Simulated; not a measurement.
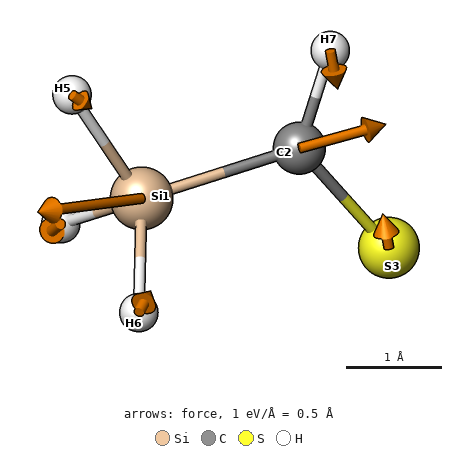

Starting geometry of CH₄SSi with the computed forces as orange arrows. The picture is a ball-and-stick view, seen at a tilt.

The run was meant to prepare an end point of a later path (torsion) calculation, from a guessed geometry; whether the relaxed structure still is that end point isn't judged here.

All numbers below come from RKS B3LYP-D4/6-31G* in the program.

Input
```yaml
crystal:
  periodic: [false, false, false]
  atoms:
    - { symbol: Si, position_ang: [-0.6209, 0.2235, -0.2323] }
    - { symbol: C, position_ang: [1.0196, -0.3375, 0.2539] }
    - { symbol: S, position_ang: [1.1364, -1.4175, 1.4976] }
    - { symbol: H, position_ang: [-1.4739, -0.8294, -0.7083] }
    - { symbol: H, position_ang: [-0.5455, 1.2141, -1.3971] }
    - { symbol: H, position_ang: [-1.3543, 1.0123, 0.8562] }
    - { symbol: H, position_ang: [1.8998, 0.0664, -0.3157] }
basis:
  gaussian: { orbitals: "6-31G*" }
hamiltonian:
  xc: b3lyp
  dispersion: d4
relax:
  f_tol: 0.015
  max_steps: 40
```

Launched with:
```bash
dft run input.yaml --threads 1 --pin off --max-ram 2048MiB --backend cpu --events-out ev --progress --plain --runs-dir out
```

> What follows when this structure is relaxed?

It isn't relaxed: the largest force vector, on Si1, is 3.29 eV/Å. The final displacements have little in common with the starting forces (cosine between the two patterns 0.16). The largest moves after the best rigid fit, 0.81 Å, are those of S3 and H7. Largest moves by element: S 0.81 Å, H 0.81 Å, Si 0.10 Å, C 0.10 Å. Near-neighbour distances that change, for instance: Si1–C2 1.801 → 1.894 Å, Si1–H4 1.436 → 1.480 Å, Si1–H5 1.531 → 1.489 Å, C2–H7 1.124 → 1.097 Å. Bond angles that change, for instance: Si1–C2–S3 118.1° → 124.8°, H4–Si1–H5 104.6° → 110.7°, S3–C2–H7 124.2° → 118.3°. Among other motions, groups turn about Si1–C2 by about 60°. Over 18 accepted moves (20 points after the start) the energy falls by 0.262 eV. Largest force component: 2.6 eV/Å at the start, 0.0017 eV/Å at the end. The line search rejected the trial steps at points 3, 12 of the run, counted from 0. The forces were under the threshold at step 16 (counted from 0), but the run went on from there.

Run time: the B3LYP-D4/6-31G* relaxation behind this (7 atoms in its input) needed 43 s (wall time) on one thread of Arm Neoverse V2. The host was shared, and the program was a development build.
